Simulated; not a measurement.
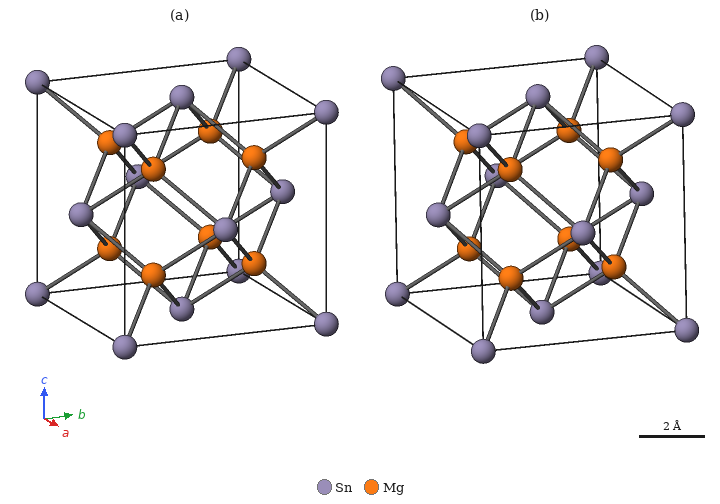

Left: solid Mg$_{2}$Sn (built on the antifluorite type) at its r2SCAN-relaxed geometry. Right: the same structure after one change, at the same scale. A ball-and-stick model of the conventional cell (4 times the calculation's cell), seen slightly off an axis. Lengths and directions refer to the drawn axes.

Theory: DFT, PBE, plane waves, PAW. Settings: plane-wave cutoff 420 eV; k-point mesh 6 × 6 × 6; occupations fermi dirac; smearing width 0.02 eV; no spin polarisation.

### What distinguishes the right structure from the left one?

The cell is strained by −1.3 % along [1 1 1] and +3.0 % across it (volume +4.7 %). The atoms and the free axis were relaxed with r2SCAN under that strain, and this is a single point on that geometry.

### How do the computed properties respond?

The energy rises by 5.4 meV per atom. Pressure: 1.1 GPa before, −0.8 GPa after. The principal stresses (compression positive) are 0.8 GPa along [1 1 1] and −1.6 GPa across it. The largest forces, 0.013 eV/Å, act on 2 Mg atoms of the calculation's cell. Among the bonded contacts that change: Mg–Sn 2.927 → 2.914 to 2.993 Å. The space group (tolerance 0.01 Å) goes from Fm-3m (No. 225) to R-3m (No. 166).

Of two timed runs behind this (PBE single point; inputs of 3 atoms), the shorter took 0.86 s of wall time and the longer 1.3 s, on 2 threads of AMD EPYC 7R13 (Zen 3). Launch command: `dft run input.yaml --threads 2 --pin off --max-ram 29491MiB --backend cpu --events-out ev --progress --plain --runs-dir out`. The hosts were shared with other jobs. The program was a development build.
